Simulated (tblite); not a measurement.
**Saddle-point search, with input and output: C₃H₁₃BN₂Si**

System: C₃H₁₃BN₂Si.
Method: GFN2-xTB saddle search (eigenvector following) and harmonic vibrations, gas phase (tblite 0.8.0).

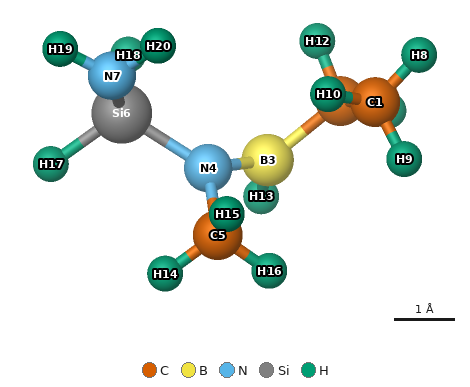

**Figure 1.** The starting structure (ball-and-stick view, seen at a tilt; atoms are numbered from 1 in the order of the input).

Input:
```
{"job": {"xc": "GFN2-xTB", "basis": "xTB", "kind": "saddle"}, "charge": 0, "multiplicity": 1}
C      2.245929     0.255174     0.572899
C      1.894162    -0.220916    -0.840812
B      0.521427    -1.008042    -0.938698
N     -0.618996    -0.546326    -0.178176
C     -0.855690    -1.207984     1.094421
Si    -1.807154     0.528702    -0.788543
N     -2.050252     1.778479     0.380821
H      3.118632     0.906467     0.562367
H      2.464203    -0.598353     1.212670
H      1.410329     0.799553     1.006173
H      2.734573    -0.785475    -1.250719
H      1.782116     0.665770    -1.475924
H      0.421052    -1.949987    -1.644080
H     -1.852563    -1.654196     1.128852
H     -0.775697    -0.494335     1.918684
H     -0.121597    -1.998728     1.250475
H     -3.125970    -0.114946    -0.879316
H     -1.318406     0.950738    -2.109963
H     -2.816069     2.417005     0.241045
H     -1.250031     2.277399     0.737826
```

The first line tells a small driver script what to run in tblite; the rest is the geometry in Å.

Command:
```bash
OMP_NUM_THREADS=1 python <driver script> task.json out
```

Log:
```
step      E/eV     max force
  0    -595.78821   0.0831
  1    -595.79076   0.0663
  2    -595.79415   0.1776
  3    -595.79295   0.0462
  4    -595.79583   0.0803
  5    -595.79920   0.1141
  6    -595.80383   0.0795
  7    -595.80822   0.1817
  8    -595.80662   0.0418
  9    -595.81044   0.0374
 10    -595.81506   0.0559
 11    -595.82109   0.0554
 12    -595.82753   0.1200
 13    -595.82433   0.0350
 14    -595.82822   0.0616
 15    -595.83208   0.1073
 16    -595.83607   0.0810
 17    -595.84113   0.1435
 18    -595.83846   0.0498
 19    -595.84164   0.0510
 20    -595.84465   0.0601
 21    -595.84742   0.0461
 22    -595.85105   0.0787
 23    -595.85402   0.0491
 24    -595.85676   0.0930
 25    -595.85531   0.0166
 26    -595.85780   0.0233
 27    -595.85975   0.0419
 28    -595.86139   0.0237
 29    -595.86315   0.0593
 30    -595.86235   0.0088
 31    -595.86348   0.0088
 32    -595.86476   0.0286
 33    -595.86403   0.0071
 34    -595.86475   0.0114
 35    -595.86542   0.0135
 36    -595.86603   0.0099
 37    -595.86681   0.0194
 38    -595.86751   0.0247
 39    -595.86810   0.0301
 40    -595.86860   0.0336
 41    -595.86910   0.0229
 42    -595.86963   0.0421
 43    -595.87006   0.0468
 44    -595.87045   0.0383
 45    -595.87064   0.0321
 46    -595.87085   0.0178
 47    -595.87090   0.0097
 48    -595.87091   0.0066
 49    -595.87091   0.0014
lowest wavenumbers (cm-1): -260.0 41.3 52.8 99.5 148.6 162.3
```

Trajectory as extended XYZ (Å, eV, eV/Å), 11 of the 12 frames kept, from step=0 to step=49:
```
20
Properties=species:S:1:pos:R:3:forces:R:3 step=0 energy=-595.78821
C     2.2459    0.2552    0.5729    0.0030   0.0050  -0.0160
C     1.8942   -0.2209   -0.8408   -0.0180   0.0380  -0.0460
B     0.5214   -1.0080   -0.9387    0.0130   0.0280  -0.0150
N    -0.6190   -0.5463   -0.1782    0.0010  -0.0280   0.0050
C    -0.8557   -1.2080    1.0944   -0.0520  -0.0450  -0.0380
Si   -1.8072    0.5287   -0.7885    0.0240   0.0250   0.0260
N    -2.0503    1.7785    0.3808    0.0050  -0.0160   0.0030
H     3.1186    0.9065    0.5624    0.0030  -0.0070   0.0060
H     2.4642   -0.5984    1.2127   -0.0010   0.0260  -0.0040
H     1.4103    0.7996    1.0062    0.0150   0.0030  -0.0160
H     2.7346   -0.7855   -1.2507   -0.0040   0.0090   0.0150
H     1.7821    0.6658   -1.4759    0.0170  -0.0110   0.0010
H     0.4211   -1.9500   -1.6441    0.0050  -0.0460   0.0690
H    -1.8526   -1.6542    1.1289   -0.0130   0.0000  -0.0050
H    -0.7757   -0.4943    1.9187   -0.0020  -0.0050  -0.0030
H    -0.1216   -1.9987    1.2505   -0.0050   0.0140   0.0000
H    -3.1260   -0.1149   -0.8793   -0.0040   0.0120  -0.0110
H    -1.3184    0.9507   -2.1100    0.0020   0.0010   0.0220
H    -2.8161    2.4170    0.2410    0.0120  -0.0060   0.0120
H    -1.2500    2.2774    0.7378   -0.0020   0.0010  -0.0050
20
Properties=species:S:1:pos:R:3:forces:R:3 step=4 energy=-595.79583
C     2.1997    0.3156    0.5599   -0.0090  -0.0070  -0.0060
C     1.8979   -0.2606   -0.8266    0.0080   0.0090  -0.0040
B     0.5135   -1.0210   -0.9655    0.0010  -0.0020  -0.0020
N    -0.6333   -0.5884   -0.1980   -0.0040  -0.0040   0.0090
C    -0.8663   -1.2402    1.0798   -0.0120  -0.0200   0.0360
Si   -1.7990    0.5318   -0.7690    0.0010   0.0050   0.0050
N    -1.9751    1.7694    0.4261    0.0020   0.0000   0.0010
H     3.0832    0.9520    0.5394   -0.0020   0.0010  -0.0030
H     2.3787   -0.4896    1.2708   -0.0080   0.0230  -0.0120
H     1.3562    0.9018    0.9171    0.0110  -0.0060  -0.0150
H     2.7439   -0.8690   -1.1560   -0.0140   0.0070   0.0140
H     1.8370    0.5747   -1.5361    0.0090  -0.0250   0.0110
H     0.4097   -1.9168   -1.7285   -0.0010   0.0040   0.0060
H    -1.8048   -1.8068    1.0657    0.0700   0.0290   0.0040
H    -0.9278   -0.5000    1.8839   -0.0060  -0.0600  -0.0530
H    -0.0519   -1.9315    1.3040   -0.0540   0.0470  -0.0020
H    -3.1415   -0.0618   -0.8472    0.0040   0.0050  -0.0020
H    -1.3201    0.9623   -2.0901    0.0030   0.0050   0.0040
H    -2.7457    2.4109    0.3349    0.0070  -0.0040   0.0060
H    -1.1543    2.2671    0.7355   -0.0060  -0.0050   0.0030
20
Properties=species:S:1:pos:R:3:forces:R:3 step=8 energy=-595.80662
C     2.1927    0.3417    0.5315   -0.0020  -0.0010  -0.0030
C     1.9064   -0.2983   -0.8291    0.0040   0.0010  -0.0030
B     0.5065   -1.0286   -0.9655    0.0000   0.0000   0.0000
N    -0.6242   -0.5730   -0.1870   -0.0010  -0.0010   0.0070
C    -0.8729   -1.2454    1.0768   -0.0060  -0.0080   0.0170
Si   -1.7846    0.5522   -0.7591    0.0010   0.0040   0.0010
N    -1.9797    1.7564    0.4664    0.0000  -0.0020   0.0030
H     3.0838    0.9667    0.4957   -0.0010   0.0000  -0.0040
H     2.3497   -0.4285    1.2845   -0.0040   0.0120  -0.0050
H     1.3499    0.9534    0.8439    0.0040   0.0000  -0.0100
H     2.7427   -0.9433   -1.1089   -0.0070  -0.0020   0.0080
H     1.8834    0.4988   -1.5829    0.0050  -0.0150   0.0020
H     0.3812   -1.9156   -1.7351   -0.0030   0.0010   0.0000
H    -1.7402   -1.9121    1.0076    0.0380   0.0090  -0.0010
H    -1.0680   -0.5128    1.8630   -0.0110  -0.0300  -0.0270
H    -0.0063   -1.8426    1.3626   -0.0240   0.0270   0.0030
H    -3.1284   -0.0307   -0.8838    0.0030   0.0040  -0.0030
H    -1.2787    1.0150   -2.0592    0.0040   0.0050   0.0050
H    -2.7494    2.3993    0.3802    0.0000  -0.0010   0.0040
H    -1.1637    2.2474    0.7981   -0.0010  -0.0030   0.0060
20
Properties=species:S:1:pos:R:3:forces:R:3 step=13 energy=-595.82433
C     2.1725    0.4025    0.4799   -0.0020  -0.0030  -0.0010
C     1.9197   -0.3554   -0.8248    0.0060   0.0020  -0.0050
B     0.4972   -1.0376   -0.9676    0.0000   0.0010   0.0000
N    -0.6160   -0.5624   -0.1753   -0.0010   0.0000   0.0050
C    -0.8824   -1.2657    1.0669   -0.0060  -0.0050   0.0140
Si   -1.7626    0.5811   -0.7394    0.0010   0.0040   0.0010
N    -1.9821    1.7321    0.5319   -0.0010  -0.0020   0.0030
H     3.0891    0.9882    0.4271    0.0000  -0.0030  -0.0030
H     2.2633   -0.2946    1.3110   -0.0020   0.0140  -0.0110
H     1.3419    1.0722    0.6902    0.0120  -0.0060  -0.0100
H     2.7346   -1.0627   -0.9992   -0.0110   0.0030   0.0070
H     1.9750    0.3603   -1.6549    0.0040  -0.0170   0.0080
H     0.3461   -1.9048   -1.7551   -0.0040   0.0020   0.0000
H    -1.6533   -2.0347    0.9339    0.0330   0.0060   0.0000
H    -1.2269   -0.5627    1.8263   -0.0110  -0.0240  -0.0230
H     0.0247   -1.7543    1.4254   -0.0180   0.0240   0.0060
H    -3.1082    0.0197   -0.9299    0.0030   0.0040  -0.0050
H    -1.2181    1.0929   -2.0051    0.0040   0.0050   0.0050
H    -2.7432    2.3858    0.4517   -0.0020  -0.0010   0.0030
H    -1.1713    2.2000    0.9070   -0.0050  -0.0050   0.0070
20
Properties=species:S:1:pos:R:3:forces:R:3 step=17 energy=-595.84113
C     2.1892    0.4180    0.4406    0.0000   0.0000  -0.0010
C     1.9269   -0.3960   -0.8274    0.0050   0.0020  -0.0090
B     0.4838   -1.0333   -0.9644    0.0030   0.0030   0.0010
N    -0.6102   -0.5382   -0.1564   -0.0060  -0.0090   0.0110
C    -0.8887   -1.2602    1.0710   -0.0210  -0.0300   0.0720
Si   -1.7523    0.6057   -0.7301   -0.0030   0.0120   0.0020
N    -2.0178    1.7092    0.5741    0.0070  -0.0040   0.0000
H     3.1256    0.9701    0.3706   -0.0040  -0.0080  -0.0020
H     2.2467   -0.2376    1.3075    0.0000   0.0130  -0.0100
H     1.3791    1.1249    0.6047    0.0140  -0.0070  -0.0110
H     2.7149   -1.1441   -0.9508   -0.0130   0.0060   0.0070
H     2.0277    0.2711   -1.6930    0.0020  -0.0170   0.0090
H     0.3021   -1.8825   -1.7649   -0.0030   0.0030   0.0040
H    -1.5119   -2.1483    0.8826    0.0900   0.0970   0.0350
H    -1.4168   -0.6072    1.7702    0.0550  -0.1000  -0.0870
H     0.0468   -1.5939    1.5326   -0.1180   0.0430  -0.0290
H    -3.0901    0.0529   -0.9914    0.0090   0.0060  -0.0040
H    -1.1669    1.1612   -1.9592    0.0020   0.0040   0.0100
H    -2.7692    2.3726    0.4848   -0.0020  -0.0010   0.0030
H    -1.2190    2.1555    0.9987   -0.0160  -0.0110   0.0010
20
Properties=species:S:1:pos:R:3:forces:R:3 step=26 energy=-595.85780
C     2.2130    0.4384    0.3822   -0.0010   0.0010   0.0000
C     1.9363   -0.4504   -0.8306    0.0040   0.0000  -0.0040
B     0.4683   -1.0268   -0.9631    0.0010   0.0010   0.0000
N    -0.6075   -0.5127   -0.1420    0.0000   0.0000   0.0010
C    -0.8881   -1.2418    1.0799   -0.0030  -0.0050   0.0130
Si   -1.7351    0.6424   -0.7221   -0.0010   0.0060   0.0020
N    -2.0910    1.6589    0.6295    0.0050  -0.0020   0.0010
H     3.1841    0.9252    0.3024   -0.0010  -0.0040  -0.0010
H     2.2046   -0.1513    1.2966   -0.0010   0.0090  -0.0080
H     1.4454    1.2042    0.4662    0.0090  -0.0040  -0.0070
H     2.6807   -1.2505   -0.8742   -0.0070   0.0030   0.0040
H     2.1031    0.1403   -1.7398    0.0020  -0.0100   0.0050
H     0.2522   -1.8556   -1.7763   -0.0020   0.0010   0.0000
H    -1.3461   -2.2165    0.8677    0.0130   0.0180   0.0070
H    -1.5706   -0.6657    1.7014    0.0110  -0.0150  -0.0130
H     0.0358   -1.4188    1.6371   -0.0210   0.0070  -0.0070
H    -3.0499    0.1017   -1.1016    0.0060   0.0040  -0.0040
H    -1.0839    1.2756   -1.8787    0.0010   0.0030   0.0080
H    -2.8293    2.3349    0.5273   -0.0020  -0.0020   0.0020
H    -1.3222    2.0685    1.1380   -0.0140  -0.0080  -0.0010
20
Properties=species:S:1:pos:R:3:forces:R:3 step=31 energy=-595.86348
C     2.2263    0.4540    0.3420   -0.0010   0.0010   0.0000
C     1.9424   -0.4834   -0.8317    0.0020  -0.0010  -0.0020
B     0.4609   -1.0234   -0.9626    0.0000   0.0000   0.0000
N    -0.6034   -0.4978   -0.1337    0.0000   0.0010   0.0000
C    -0.8843   -1.2294    1.0866    0.0000   0.0000   0.0000
Si   -1.7200    0.6667   -0.7162   -0.0010   0.0040   0.0020
N    -2.1454    1.6194    0.6612    0.0020  -0.0030   0.0000
H     3.2186    0.8961    0.2632   -0.0010  -0.0020   0.0000
H     2.1707   -0.0867    1.2844   -0.0020   0.0070  -0.0050
H     1.4899    1.2538    0.3669    0.0060  -0.0020  -0.0060
H     2.6570   -1.3115   -0.8180   -0.0040   0.0010   0.0030
H     2.1520    0.0526   -1.7651    0.0020  -0.0060   0.0030
H     0.2253   -1.8423   -1.7805   -0.0010   0.0010   0.0000
H    -1.2894   -2.2255    0.8705    0.0010   0.0000   0.0000
H    -1.6099   -0.6819    1.6829    0.0000   0.0000   0.0000
H     0.0303   -1.3589    1.6713    0.0000   0.0000   0.0000
H    -3.0122    0.1361   -1.1794    0.0040   0.0030  -0.0020
H    -1.0255    1.3553   -1.8149    0.0010   0.0020   0.0050
H    -2.8801    2.2980    0.5516   -0.0020  -0.0020   0.0010
H    -1.4030    2.0089    1.2216   -0.0070  -0.0040   0.0000
20
Properties=species:S:1:pos:R:3:forces:R:3 step=35 energy=-595.86542
C     2.2284    0.4675    0.3224   -0.0020   0.0020   0.0020
C     1.9461   -0.4973   -0.8292    0.0040   0.0000  -0.0030
B     0.4592   -1.0211   -0.9633    0.0010   0.0000  -0.0010
N    -0.6006   -0.4926   -0.1303    0.0000   0.0000   0.0000
C    -0.8829   -1.2295    1.0864    0.0000   0.0000   0.0000
Si   -1.7137    0.6762   -0.7108    0.0000   0.0030   0.0010
N    -2.1645    1.6031    0.6760    0.0010  -0.0020   0.0000
H     3.2324    0.8840    0.2510   -0.0030  -0.0020   0.0010
H     2.1409   -0.0433    1.2791   -0.0010   0.0090  -0.0100
H     1.5108    1.2847    0.3086    0.0090  -0.0060  -0.0050
H     2.6450   -1.3380   -0.7799   -0.0060   0.0050   0.0030
H     2.1815    0.0069   -1.7740    0.0010  -0.0080   0.0070
H     0.2165   -1.8344   -1.7847   -0.0010   0.0010   0.0000
H    -1.2860   -2.2254    0.8657    0.0000   0.0000   0.0000
H    -1.6106   -0.6856    1.6833    0.0000   0.0000   0.0000
H     0.0308   -1.3601    1.6724    0.0000   0.0000   0.0000
H    -2.9966    0.1506   -1.2047    0.0030   0.0020  -0.0010
H    -1.0048    1.3866   -1.7865    0.0000   0.0020   0.0040
H    -2.8997    2.2808    0.5654   -0.0020  -0.0010   0.0010
H    -1.4321    1.9868    1.2532   -0.0040  -0.0030   0.0010
20
Properties=species:S:1:pos:R:3:forces:R:3 step=40 energy=-595.86860
C     2.2228    0.5068    0.2769   -0.0100   0.0010   0.0080
C     1.9533   -0.5260   -0.8178    0.0140   0.0000  -0.0060
B     0.4566   -1.0168   -0.9682    0.0010  -0.0010  -0.0020
N    -0.5967   -0.4886   -0.1270    0.0000   0.0010   0.0000
C    -0.8821   -1.2405    1.0799    0.0000   0.0000   0.0000
Si   -1.7001    0.6950   -0.6955    0.0020  -0.0020   0.0000
N    -2.1872    1.5734    0.7101   -0.0020   0.0000   0.0020
H     3.2501    0.8670    0.2337   -0.0090  -0.0010   0.0040
H     2.0553    0.0742    1.2616    0.0020   0.0150  -0.0300
H     1.5512    1.3555    0.1626    0.0210  -0.0240  -0.0010
H     2.6132   -1.3886   -0.6743   -0.0160   0.0210   0.0000
H     2.2543   -0.1031   -1.7836   -0.0040  -0.0110   0.0240
H     0.2037   -1.8152   -1.8011   -0.0010   0.0010   0.0000
H    -1.2845   -2.2337    0.8460    0.0000   0.0000   0.0000
H    -1.6115   -0.7041    1.6815    0.0000   0.0000   0.0000
H     0.0303   -1.3788    1.6665    0.0000   0.0000   0.0000
H    -2.9695    0.1857   -1.2392   -0.0010   0.0000  -0.0010
H    -0.9682    1.4433   -1.7294    0.0010   0.0020   0.0000
H    -2.9218    2.2523    0.6029   -0.0010  -0.0010   0.0010
H    -1.4692    1.9422    1.3144    0.0000  -0.0010   0.0020
20
Properties=species:S:1:pos:R:3:forces:R:3 step=44 energy=-595.87045
C     2.2114    0.5512    0.2282   -0.0080   0.0050   0.0130
C     1.9592   -0.5511   -0.8009    0.0110   0.0020  -0.0080
B     0.4556   -1.0123   -0.9756    0.0020   0.0000  -0.0020
N    -0.5943   -0.4893   -0.1270    0.0000   0.0000  -0.0010
C    -0.8830   -1.2594    1.0676    0.0000   0.0000   0.0000
Si   -1.6886    0.7111   -0.6774   -0.0020   0.0050   0.0020
N    -2.1943    1.5494    0.7464    0.0050  -0.0030  -0.0040
H     3.2581    0.8541    0.2312   -0.0160  -0.0020   0.0060
H     1.9515    0.2088    1.2281    0.0080   0.0140  -0.0320
H     1.5985    1.4216    0.0007    0.0220  -0.0310   0.0050
H     2.5726   -1.4248   -0.5529   -0.0120   0.0200  -0.0020
H     2.3313   -0.2178   -1.7760   -0.0060  -0.0080   0.0190
H     0.1966   -1.7952   -1.8213    0.0000   0.0010   0.0000
H    -1.2834   -2.2494    0.8174    0.0000   0.0000   0.0000
H    -1.6152   -0.7331    1.6746    0.0010   0.0000   0.0000
H     0.0277   -1.4059    1.6551    0.0010   0.0000   0.0000
H    -2.9512    0.2202   -1.2540    0.0030   0.0020   0.0030
H    -0.9419    1.4878   -1.6801   -0.0040  -0.0030   0.0040
H    -2.9273    2.2314    0.6477   -0.0010   0.0010   0.0000
H    -1.4833    1.9029    1.3682   -0.0030  -0.0020  -0.0040
20
Properties=species:S:1:pos:R:3:forces:R:3 step=49 energy=-595.87091
C     2.2006    0.5809    0.2027    0.0000   0.0000   0.0000
C     1.9623   -0.5590   -0.7875    0.0010   0.0000   0.0000
B     0.4573   -1.0081   -0.9818    0.0000   0.0000   0.0000
N    -0.5938   -0.4923   -0.1301    0.0000   0.0000   0.0000
C    -0.8860   -1.2786    1.0531    0.0000   0.0000   0.0000
Si   -1.6877    0.7153   -0.6650    0.0000   0.0000   0.0000
N    -2.1804    1.5457    0.7677    0.0000   0.0000   0.0000
H     3.2561    0.8455    0.2521    0.0000   0.0000   0.0000
H     1.8718    0.2974    1.1994    0.0000   0.0000   0.0000
H     1.6368    1.4605   -0.0991    0.0000   0.0000   0.0000
H     2.5446   -1.4331   -0.4756   -0.0010   0.0010   0.0000
H     2.3790   -0.2792   -1.7601    0.0000   0.0000   0.0010
H     0.2002   -1.7853   -1.8331    0.0000   0.0000   0.0000
H    -1.2885   -2.2641    0.7886    0.0000   0.0000   0.0000
H    -1.6174   -0.7589    1.6666    0.0000   0.0000   0.0000
H     0.0238   -1.4358    1.6396    0.0000   0.0000   0.0000
H    -2.9559    0.2310   -1.2342    0.0000   0.0000   0.0000
H    -0.9465    1.4949   -1.6686    0.0000   0.0000   0.0000
H    -2.9128    2.2299    0.6796    0.0000   0.0000   0.0000
H    -1.4635    1.8933    1.3858    0.0000   0.0000   0.0000
```

Key numbers:

| quantity | value |
| --- | --- |
| outcome | converged |
| total energy | −595.8709 eV |
| point group | C1 |
| hardware | 1 CPU thread, shared host |
| wall time | 9.2 s |
| peak memory | 0.2 GiB |

Hardware used: one thread of AMD EPYC 9R45. The machine was shared with other jobs.
